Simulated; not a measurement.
Molecular dynamics of ZrH₄BrClO₃ (part 1 of 3)

ZrH₄BrClO₃, computed with RKS PBE-D4/def2-SVP.

It belongs to a series of runs on one base structure; here: dynamics from the highest image of the converged band.

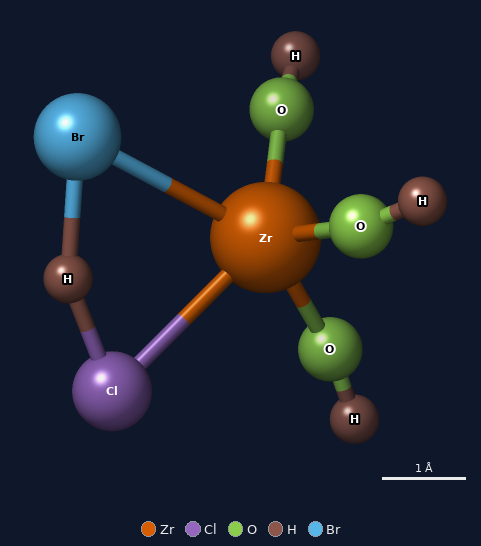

*The structure as given in the input (ball-and-stick view, seen at a tilt). Sticks mark near contacts.*

## The input
```yaml
crystal:
  periodic: [false, false, false]
  atoms:
    - { symbol: Zr, position_ang: [0.062304, 0.172265, 0.13028] }
    - { symbol: Cl, position_ang: [0.351314, -0.2335, 2.770954] }
    - { symbol: O, position_ang: [1.662751, -0.415985, -0.743088] }
    - { symbol: H, position_ang: [2.264479, -0.6162, -1.473425] }
    - { symbol: O, position_ang: [-0.935542, 1.319368, -1.037241] }
    - { symbol: H, position_ang: [-1.576401, 1.750203, -1.617664] }
    - { symbol: O, position_ang: [-1.079994, -1.373419, 0.199168] }
    - { symbol: H, position_ang: [-1.469403, -2.22727, 0.430342] }
    - { symbol: Br, position_ang: [1.180419, 2.49465, 1.353339] }
    - { symbol: H, position_ang: [0.899271, 1.177988, 2.440435] }
basis:
  gaussian: { orbitals: def2-SVP }
hamiltonian:
  xc: pbe
  dispersion: d4
md:
  timestep: 0.5
  n_steps: 200
  ensemble: nve
  temperature: 100.0
  initial_velocities: maxwell_boltzmann
  seed: 8331
```

Run as:
```bash
dft run input.yaml --threads 4 --pin off --max-ram 5120MiB --backend cpu --events-out ev --progress --plain --runs-dir out
```

## Output
```
Engine: dft, aarch64-unknown-linux-gnu
Functional definition: PBE
  parameter kappa = 0.804
  parameter beta = 0.06672455060314922
  exchange = pbe_x(kappa = kappa, mu = beta*pi^2/3)
  correlation = pbe_c(beta = beta)
1479 factors; their error is unknown
mean field evaluation 1: about -90006.3516 eV, gradient 1.0e2 eV
mean field evaluation 2: about -89722.0427 eV, gradient 3.4e2 eV
mean field evaluation 4: about -90022.6665 eV, gradient 2.6e1 eV
mean field evaluation 8: about -90024.5136 eV, gradient 4.4e-1 eV
mean field evaluation 16: about -90024.4302 eV, gradient 2.4e-3 eV
mean field -90024.43021561 eV, -3308.3367896731 hartree, gradient 1.2e-5 eV, S^2 0.000000; 0 other end points of the search recorded, 0 dependent functions left out
the calculation of the forces begins
reference -90024.43030503 eV, -3308.3367929595 hartree; 46, 46 occupied and 97, 97 virtual orbitals, 1479 factors
md step     0: t =     0.00 fs  T =   100.0 K  F+E_penalty+E_count = -90024.72608766 eV  E_kin = 0.103408 eV  conserved = -90024.62267966 eV  (31 SCF iters)
these checks for a lower state are left out or cut short: starts, cluster_reference, orbital_swaps, neighbouring_geometries, increment
1479 factors; their error is unknown
mean field -90024.42796297 eV, -3308.3367068904 hartree, gradient 2.5e-5 eV, S^2 0.000000; 0 other end points of the search recorded, 0 dependent functions left out
the calculation of the forces begins
reference -90024.42805238 eV, -3308.3367101759 hartree; 46, 46 occupied and 97, 97 virtual orbitals, 1479 factors
md step     1: t =     0.50 fs  T =    98.0 K  F+E_penalty+E_count = -90024.72395091 eV  E_kin = 0.101331 eV  conserved = -90024.62261983 eV  (30 SCF iters, 3 dispersion substeps)
[... from here on the SCF iterations and repeated set-up lines of each step are left out, up to the last step ...]
md step     2: t =     1.00 fs  T =    92.9 K  F+E_penalty+E_count = -90024.71847200 eV  E_kin = 0.096027 eV  conserved = -90024.62244461 eV  (30 SCF iters, 3 dispersion substeps)
md step     3: t =     1.50 fs  T =    87.2 K  F+E_penalty+E_count = -90024.71237952 eV  E_kin = 0.090134 eV  conserved = -90024.62224597 eV  (30 SCF iters, 3 dispersion substeps)
md step     4: t =     2.00 fs  T =    83.7 K  F+E_penalty+E_count = -90024.70872797 eV  E_kin = 0.086587 eV  conserved = -90024.62214145 eV  (30 SCF iters, 3 dispersion substeps)
md step     5: t =     2.50 fs  T =    84.1 K  F+E_penalty+E_count = -90024.70911661 eV  E_kin = 0.086921 eV  conserved = -90024.62219582 eV  (30 SCF iters, 3 dispersion substeps)
md step     6: t =     3.00 fs  T =    87.4 K  F+E_penalty+E_count = -90024.71271709 eV  E_kin = 0.090343 eV  conserved = -90024.62237377 eV  (31 SCF iters, 3 dispersion substeps)
md step     7: t =     3.50 fs  T =    91.1 K  F+E_penalty+E_count = -90024.71680266 eV  E_kin = 0.094236 eV  conserved = -90024.62256677 eV  (30 SCF iters, 3 dispersion substeps)
md step     8: t =     4.00 fs  T =    92.6 K  F+E_penalty+E_count = -90024.71838848 eV  E_kin = 0.095721 eV  conserved = -90024.62266766 eV  (31 SCF iters, 3 dispersion substeps)
md step     9: t =     4.50 fs  T =    90.2 K  F+E_penalty+E_count = -90024.71587045 eV  E_kin = 0.093237 eV  conserved = -90024.62263309 eV  (31 SCF iters, 3 dispersion substeps)
md step    10: t =     5.00 fs  T =    84.4 K  F+E_penalty+E_count = -90024.70973007 eV  E_kin = 0.087238 eV  conserved = -90024.62249213 eV  (31 SCF iters, 3 dispersion substeps)
md step    11: t =     5.50 fs  T =    77.2 K  F+E_penalty+E_count = -90024.70212009 eV  E_kin = 0.079802 eV  conserved = -90024.62231764 eV  (31 SCF iters, 3 dispersion substeps)
md step    12: t =     6.00 fs  T =    71.1 K  F+E_penalty+E_count = -90024.69574440 eV  E_kin = 0.073557 eV  conserved = -90024.62218763 eV  (31 SCF iters, 3 dispersion substeps)
md step    13: t =     6.50 fs  T =    68.2 K  F+E_penalty+E_count = -90024.69263119 eV  E_kin = 0.070476 eV  conserved = -90024.62215550 eV  (29 SCF iters, 3 dispersion substeps)
md step    14: t =     7.00 fs  T =    68.7 K  F+E_penalty+E_count = -90024.69328238 eV  E_kin = 0.071048 eV  conserved = -90024.62223389 eV  (30 SCF iters, 3 dispersion substeps)
md step    15: t =     7.50 fs  T =    71.6 K  F+E_penalty+E_count = -90024.69647283 eV  E_kin = 0.074082 eV  conserved = -90024.62239072 eV  (29 SCF iters, 3 dispersion substeps)
md step    16: t =     8.00 fs  T =    74.7 K  F+E_penalty+E_count = -90024.69976450 eV  E_kin = 0.077207 eV  conserved = -90024.62255756 eV  (29 SCF iters, 3 dispersion substeps)
md step    17: t =     8.50 fs  T =    75.4 K  F+E_penalty+E_count = -90024.70058983 eV  E_kin = 0.077937 eV  conserved = -90024.62265284 eV  (30 SCF iters, 3 dispersion substeps)
md step    18: t =     9.00 fs  T =    72.4 K  F+E_penalty+E_count = -90024.69752249 eV  E_kin = 0.074904 eV  conserved = -90024.62261843 eV  (31 SCF iters, 3 dispersion substeps)
md step    19: t =     9.50 fs  T =    66.4 K  F+E_penalty+E_count = -90024.69115114 eV  E_kin = 0.068692 eV  conserved = -90024.62245876 eV  (31 SCF iters, 3 dispersion substeps)
md step    20: t =    10.00 fs  T =    59.7 K  F+E_penalty+E_count = -90024.68397283 eV  E_kin = 0.061719 eV  conserved = -90024.62225420 eV  (31 SCF iters, 3 dispersion substeps)
md step    21: t =    10.50 fs  T =    55.1 K  F+E_penalty+E_count = -90024.67913902 eV  E_kin = 0.057015 eV  conserved = -90024.62212366 eV  (32 SCF iters, 3 dispersion substeps)
md step    22: t =    11.00 fs  T =    54.6 K  F+E_penalty+E_count = -90024.67864794 eV  E_kin = 0.056500 eV  conserved = -90024.62214778 eV  (32 SCF iters, 3 dispersion substeps)
md step    23: t =    11.50 fs  T =    57.9 K  F+E_penalty+E_count = -90024.68213256 eV  E_kin = 0.059822 eV  conserved = -90024.62231042 eV  (31 SCF iters, 3 dispersion substeps)
md step    24: t =    12.00 fs  T =    62.5 K  F+E_penalty+E_count = -90024.68710132 eV  E_kin = 0.064590 eV  conserved = -90024.62251120 eV  (32 SCF iters, 3 dispersion substeps)
md step    25: t =    12.50 fs  T =    65.6 K  F+E_penalty+E_count = -90024.69044935 eV  E_kin = 0.067812 eV  conserved = -90024.62263700 eV  (32 SCF iters, 3 dispersion substeps)
md step    26: t =    13.00 fs  T =    65.3 K  F+E_penalty+E_count = -90024.69018891 eV  E_kin = 0.067559 eV  conserved = -90024.62262996 eV  (32 SCF iters, 3 dispersion substeps)
md step    27: t =    13.50 fs  T =    61.8 K  F+E_penalty+E_count = -90024.68636949 eV  E_kin = 0.063862 eV  conserved = -90024.62250708 eV  (31 SCF iters, 3 dispersion substeps)
md step    28: t =    14.00 fs  T =    56.6 K  F+E_penalty+E_count = -90024.68085311 eV  E_kin = 0.058517 eV  conserved = -90024.62233602 eV  (31 SCF iters, 3 dispersion substeps)
md step    29: t =    14.50 fs  T =    52.3 K  F+E_penalty+E_count = -90024.67628192 eV  E_kin = 0.054086 eV  conserved = -90024.62219613 eV  (31 SCF iters, 3 dispersion substeps)
md step    30: t =    15.00 fs  T =    51.0 K  F+E_penalty+E_count = -90024.67483380 eV  E_kin = 0.052687 eV  conserved = -90024.62214669 eV  (31 SCF iters, 3 dispersion substeps)
md step    31: t =    15.50 fs  T =    53.3 K  F+E_penalty+E_count = -90024.67728018 eV  E_kin = 0.055072 eV  conserved = -90024.62220851 eV  (31 SCF iters, 3 dispersion substeps)
md step    32: t =    16.00 fs  T =    58.3 K  F+E_penalty+E_count = -90024.68265543 eV  E_kin = 0.060298 eV  conserved = -90024.62235741 eV  (31 SCF iters, 3 dispersion substeps)
md step    33: t =    16.50 fs  T =    63.9 K  F+E_penalty+E_count = -90024.68864107 eV  E_kin = 0.066110 eV  conserved = -90024.62253107 eV  (32 SCF iters, 3 dispersion substeps)
md step    34: t =    17.00 fs  T =    67.6 K  F+E_penalty+E_count = -90024.69255758 eV  E_kin = 0.069909 eV  conserved = -90024.62264837 eV  (31 SCF iters, 3 dispersion substeps)
md step    35: t =    17.50 fs  T =    67.7 K  F+E_penalty+E_count = -90024.69263193 eV  E_kin = 0.069988 eV  conserved = -90024.62264401 eV  (31 SCF iters, 3 dispersion substeps)
md step    36: t =    18.00 fs  T =    64.3 K  F+E_penalty+E_count = -90024.68898900 eV  E_kin = 0.066481 eV  conserved = -90024.62250833 eV  (31 SCF iters, 3 dispersion substeps)
md step    37: t =    18.50 fs  T =    59.4 K  F+E_penalty+E_count = -90024.68376386 eV  E_kin = 0.061456 eV  conserved = -90024.62230742 eV  (32 SCF iters, 3 dispersion substeps)
md step    38: t =    19.00 fs  T =    56.0 K  F+E_penalty+E_count = -90024.68005878 eV  E_kin = 0.057902 eV  conserved = -90024.62215687 eV  (32 SCF iters, 3 dispersion substeps)
md step    39: t =    19.50 fs  T =    56.1 K  F+E_penalty+E_count = -90024.68018018 eV  E_kin = 0.058030 eV  conserved = -90024.62214988 eV  (32 SCF iters, 3 dispersion substeps)
md step    40: t =    20.00 fs  T =    59.9 K  F+E_penalty+E_count = -90024.68423480 eV  E_kin = 0.061944 eV  conserved = -90024.62229093 eV  (31 SCF iters, 3 dispersion substeps)
md step    41: t =    20.50 fs  T =    65.3 K  F+E_penalty+E_count = -90024.69006157 eV  E_kin = 0.067569 eV  conserved = -90024.62249277 eV  (32 SCF iters, 3 dispersion substeps)
md step    42: t =    21.00 fs  T =    69.5 K  F+E_penalty+E_count = -90024.69454198 eV  E_kin = 0.071902 eV  conserved = -90024.62263992 eV  (31 SCF iters, 3 dispersion substeps)
md step    43: t =    21.50 fs  T =    70.3 K  F+E_penalty+E_count = -90024.69536179 eV  E_kin = 0.072701 eV  conserved = -90024.62266090 eV  (32 SCF iters, 3 dispersion substeps)
md step    44: t =    22.00 fs  T =    67.3 K  F+E_penalty+E_count = -90024.69213372 eV  E_kin = 0.069575 eV  conserved = -90024.62255826 eV  (32 SCF iters, 3 dispersion substeps)
md step    45: t =    22.50 fs  T =    61.9 K  F+E_penalty+E_count = -90024.68639564 eV  E_kin = 0.064004 eV  conserved = -90024.62239181 eV  (31 SCF iters, 3 dispersion substeps)
md step    46: t =    23.00 fs  T =    56.5 K  F+E_penalty+E_count = -90024.68071030 eV  E_kin = 0.058470 eV  conserved = -90024.62224002 eV  (32 SCF iters, 3 dispersion substeps)
md step    47: t =    23.50 fs  T =    53.4 K  F+E_penalty+E_count = -90024.67743781 eV  E_kin = 0.055271 eV  conserved = -90024.62216717 eV  (32 SCF iters, 3 dispersion substeps)
md step    48: t =    24.00 fs  T =    53.7 K  F+E_penalty+E_count = -90024.67771470 eV  E_kin = 0.055512 eV  conserved = -90024.62220267 eV  (32 SCF iters, 3 dispersion substeps)
md step    49: t =    24.50 fs  T =    56.7 K  F+E_penalty+E_count = -90024.68098532 eV  E_kin = 0.058653 eV  conserved = -90024.62233242 eV  (32 SCF iters, 3 dispersion substeps)
md step    50: t =    25.00 fs  T =    60.7 K  F+E_penalty+E_count = -90024.68522727 eV  E_kin = 0.062725 eV  conserved = -90024.62250244 eV  (32 SCF iters, 3 dispersion substeps)
md step    51: t =    25.50 fs  T =    63.0 K  F+E_penalty+E_count = -90024.68781236 eV  E_kin = 0.065178 eV  conserved = -90024.62263479 eV  (30 SCF iters, 3 dispersion substeps)
md step    52: t =    26.00 fs  T =    62.0 K  F+E_penalty+E_count = -90024.68672865 eV  E_kin = 0.064070 eV  conserved = -90024.62265862 eV  (31 SCF iters, 3 dispersion substeps)
md step    53: t =    26.50 fs  T =    57.2 K  F+E_penalty+E_count = -90024.68166530 eV  E_kin = 0.059116 eV  conserved = -90024.62254963 eV  (31 SCF iters, 3 dispersion substeps)
md step    54: t =    27.00 fs  T =    50.3 K  F+E_penalty+E_count = -90024.67435750 eV  E_kin = 0.052002 eV  conserved = -90024.62235525 eV  (31 SCF iters, 3 dispersion substeps)
md step    55: t =    27.50 fs  T =    44.1 K  F+E_penalty+E_count = -90024.66781800 eV  E_kin = 0.045636 eV  conserved = -90024.62218226 eV  (32 SCF iters, 3 dispersion substeps)
md step    56: t =    28.00 fs  T =    41.2 K  F+E_penalty+E_count = -90024.66469853 eV  E_kin = 0.042564 eV  conserved = -90024.62213482 eV  (31 SCF iters, 3 dispersion substeps)
md step    57: t =    28.50 fs  T =    42.1 K  F+E_penalty+E_count = -90024.66572587 eV  E_kin = 0.043485 eV  conserved = -90024.62224103 eV  (32 SCF iters, 3 dispersion substeps)
md step    58: t =    29.00 fs  T =    45.3 K  F+E_penalty+E_count = -90024.66927594 eV  E_kin = 0.046842 eV  conserved = -90024.62243356 eV  (32 SCF iters, 3 dispersion substeps)
md step    59: t =    29.50 fs  T =    48.1 K  F+E_penalty+E_count = -90024.67238379 eV  E_kin = 0.049785 eV  conserved = -90024.62259876 eV  (32 SCF iters, 3 dispersion substeps)
md step    60: t =    30.00 fs  T =    48.2 K  F+E_penalty+E_count = -90024.67246872 eV  E_kin = 0.049818 eV  conserved = -90024.62265119 eV  (31 SCF iters, 3 dispersion substeps)
md step    61: t =    30.50 fs  T =    44.6 K  F+E_penalty+E_count = -90024.66866280 eV  E_kin = 0.046087 eV  conserved = -90024.62257554 eV  (32 SCF iters, 3 dispersion substeps)
md step    62: t =    31.00 fs  T =    38.4 K  F+E_penalty+E_count = -90024.66208498 eV  E_kin = 0.039666 eV  conserved = -90024.62241930 eV  (32 SCF iters, 3 dispersion substeps)
md step    63: t =    31.50 fs  T =    31.8 K  F+E_penalty+E_count = -90024.65513408 eV  E_kin = 0.032876 eV  conserved = -90024.62225826 eV  (32 SCF iters, 3 dispersion substeps)
md step    64: t =    32.00 fs  T =    27.2 K  F+E_penalty+E_count = -90024.65031274 eV  E_kin = 0.028152 eV  conserved = -90024.62216122 eV  (32 SCF iters, 3 dispersion substeps)
md step    65: t =    32.50 fs  T =    26.1 K  F+E_penalty+E_count = -90024.64913658 eV  E_kin = 0.026970 eV  conserved = -90024.62216697 eV  (25 SCF iters, 3 dispersion substeps)
md step    66: t =    33.00 fs  T =    28.3 K  F+E_penalty+E_count = -90024.65151557 eV  E_kin = 0.029242 eV  conserved = -90024.62227316 eV  (32 SCF iters, 3 dispersion substeps)
md step    67: t =    33.50 fs  T =    32.3 K  F+E_penalty+E_count = -90024.65579382 eV  E_kin = 0.033358 eV  conserved = -90024.62243614 eV  (32 SCF iters, 3 dispersion substeps)
md step    68: t =    34.00 fs  T =    35.6 K  F+E_penalty+E_count = -90024.65944425 eV  E_kin = 0.036861 eV  conserved = -90024.62258372 eV  (31 SCF iters, 3 dispersion substeps)
md step    69: t =    34.50 fs  T =    36.3 K  F+E_penalty+E_count = -90024.66020597 eV  E_kin = 0.037564 eV  conserved = -90024.62264153 eV  (31 SCF iters, 3 dispersion substeps)
md step    70: t =    35.00 fs  T =    33.5 K  F+E_penalty+E_count = -90024.65723379 eV  E_kin = 0.034664 eV  conserved = -90024.62256999 eV  (31 SCF iters, 3 dispersion substeps)
md step    71: t =    35.50 fs  T =    28.3 K  F+E_penalty+E_count = -90024.65168304 eV  E_kin = 0.029288 eV  conserved = -90024.62239552 eV  (31 SCF iters, 3 dispersion substeps)
md step    72: t =    36.00 fs  T =    23.3 K  F+E_penalty+E_count = -90024.64626855 eV  E_kin = 0.024058 eV  conserved = -90024.62221016 eV  (32 SCF iters, 3 dispersion substeps)
md step    73: t =    36.50 fs  T =    21.0 K  F+E_penalty+E_count = -90024.64384130 eV  E_kin = 0.021718 eV  conserved = -90024.62212310 eV  (32 SCF iters, 3 dispersion substeps)
md step    74: t =    37.00 fs  T =    22.8 K  F+E_penalty+E_count = -90024.64573416 eV  E_kin = 0.023546 eV  conserved = -90024.62218810 eV  (32 SCF iters, 3 dispersion substeps)
md step    75: t =    37.50 fs  T =    27.6 K  F+E_penalty+E_count = -90024.65095410 eV  E_kin = 0.028590 eV  conserved = -90024.62236446 eV  (32 SCF iters, 3 dispersion substeps)
md step    76: t =    38.00 fs  T =    33.1 K  F+E_penalty+E_count = -90024.65679256 eV  E_kin = 0.034246 eV  conserved = -90024.62254699 eV  (32 SCF iters, 3 dispersion substeps)
md step    77: t =    38.50 fs  T =    36.5 K  F+E_penalty+E_count = -90024.66041556 eV  E_kin = 0.037778 eV  conserved = -90024.62263771 eV  (32 SCF iters, 3 dispersion substeps)
md step    78: t =    39.00 fs  T =    36.5 K  F+E_penalty+E_count = -90024.66037245 eV  E_kin = 0.037772 eV  conserved = -90024.62260012 eV  (32 SCF iters, 3 dispersion substeps)
md step    79: t =    39.50 fs  T =    33.6 K  F+E_penalty+E_count = -90024.65719091 eV  E_kin = 0.034726 eV  conserved = -90024.62246532 eV  (32 SCF iters, 3 dispersion substeps)
md step    80: t =    40.00 fs  T =    29.6 K  F+E_penalty+E_count = -90024.65292882 eV  E_kin = 0.030626 eV  conserved = -90024.62230311 eV  (32 SCF iters, 3 dispersion substeps)
md step    81: t =    40.50 fs  T =    27.0 K  F+E_penalty+E_count = -90024.65009953 eV  E_kin = 0.027914 eV  conserved = -90024.62218587 eV  (32 SCF iters, 3 dispersion substeps)
md step    82: t =    41.00 fs  T =    27.4 K  F+E_penalty+E_count = -90024.65053182 eV  E_kin = 0.028370 eV  conserved = -90024.62216182 eV  (32 SCF iters, 3 dispersion substeps)
md step    83: t =    41.50 fs  T =    31.3 K  F+E_penalty+E_count = -90024.65460075 eV  E_kin = 0.032360 eV  conserved = -90024.62224101 eV  (32 SCF iters, 3 dispersion substeps)
md step    84: t =    42.00 fs  T =    37.4 K  F+E_penalty+E_count = -90024.66106801 eV  E_kin = 0.038676 eV  conserved = -90024.62239207 eV  (32 SCF iters, 3 dispersion substeps)
md step    85: t =    42.50 fs  T =    43.5 K  F+E_penalty+E_count = -90024.66758246 eV  E_kin = 0.045031 eV  conserved = -90024.62255119 eV  (32 SCF iters, 3 dispersion substeps)
md step    86: t =    43.00 fs  T =    47.4 K  F+E_penalty+E_count = -90024.67169310 eV  E_kin = 0.049050 eV  conserved = -90024.62264300 eV  (32 SCF iters, 3 dispersion substeps)
md step    87: t =    43.50 fs  T =    47.8 K  F+E_penalty+E_count = -90024.67201958 eV  E_kin = 0.049405 eV  conserved = -90024.62261497 eV  (32 SCF iters, 3 dispersion substeps)
md step    88: t =    44.00 fs  T =    45.0 K  F+E_penalty+E_count = -90024.66904582 eV  E_kin = 0.046575 eV  conserved = -90024.62247111 eV  (32 SCF iters, 3 dispersion substeps)
md step    89: t =    44.50 fs  T =    41.3 K  F+E_penalty+E_count = -90024.66502556 eV  E_kin = 0.042742 eV  conserved = -90024.62228334 eV  (32 SCF iters, 3 dispersion substeps)
md step    90: t =    45.00 fs  T =    39.4 K  F+E_penalty+E_count = -90024.66285723 eV  E_kin = 0.040698 eV  conserved = -90024.62215931 eV  (32 SCF iters, 3 dispersion substeps)
md step    91: t =    45.50 fs  T =    40.9 K  F+E_penalty+E_count = -90024.66444295 eV  E_kin = 0.042268 eV  conserved = -90024.62217483 eV  (31 SCF iters, 3 dispersion substeps)
md step    92: t =    46.00 fs  T =    45.7 K  F+E_penalty+E_count = -90024.66954327 eV  E_kin = 0.047222 eV  conserved = -90024.62232112 eV  (32 SCF iters, 3 dispersion substeps)
md step    93: t =    46.50 fs  T =    51.6 K  F+E_penalty+E_count = -90024.67591651 eV  E_kin = 0.053407 eV  conserved = -90024.62250951 eV  (32 SCF iters, 3 dispersion substeps)
md step    94: t =    47.00 fs  T =    56.1 K  F+E_penalty+E_count = -90024.68065156 eV  E_kin = 0.058017 eV  conserved = -90024.62263461 eV  (32 SCF iters, 3 dispersion substeps)
md step    95: t =    47.50 fs  T =    57.2 K  F+E_penalty+E_count = -90024.68177737 eV  E_kin = 0.059139 eV  conserved = -90024.62263799 eV  (32 SCF iters, 3 dispersion substeps)
md step    96: t =    48.00 fs  T =    54.8 K  F+E_penalty+E_count = -90024.67918697 eV  E_kin = 0.056656 eV  conserved = -90024.62253059 eV  (32 SCF iters, 3 dispersion substeps)
md step    97: t =    48.50 fs  T =    50.4 K  F+E_penalty+E_count = -90024.67450768 eV  E_kin = 0.052136 eV  conserved = -90024.62237150 eV  (32 SCF iters, 3 dispersion substeps)
md step    98: t =    49.00 fs  T =    46.4 K  F+E_penalty+E_count = -90024.67019309 eV  E_kin = 0.047958 eV  conserved = -90024.62223474 eV  (32 SCF iters, 3 dispersion substeps)
md step    99: t =    49.50 fs  T =    44.7 K  F+E_penalty+E_count = -90024.66837037 eV  E_kin = 0.046194 eV  conserved = -90024.62217658 eV  (30 SCF iters, 3 dispersion substeps)
md step   100: t =    50.00 fs  T =    46.1 K  F+E_penalty+E_count = -90024.66993826 eV  E_kin = 0.047717 eV  conserved = -90024.62222086 eV  (32 SCF iters, 3 dispersion substeps)
md step   101: t =    50.50 fs  T =    50.1 K  F+E_penalty+E_count = -90024.67420186 eV  E_kin = 0.051853 eV  conserved = -90024.62234903 eV  (32 SCF iters, 3 dispersion substeps)
md step   102: t =    51.00 fs  T =    54.8 K  F+E_penalty+E_count = -90024.67916289 eV  E_kin = 0.056656 eV  conserved = -90024.62250733 eV  (32 SCF iters, 3 dispersion substeps)
```

Cost: the PBE-D4/def2-SVP dynamics run behind this (10 atoms in its input) took 7.4 min of wall time on 4 threads of Arm Neoverse V1, with a peak memory of 0.24 GiB. The host was shared, so the time is rough. The program was a development build.
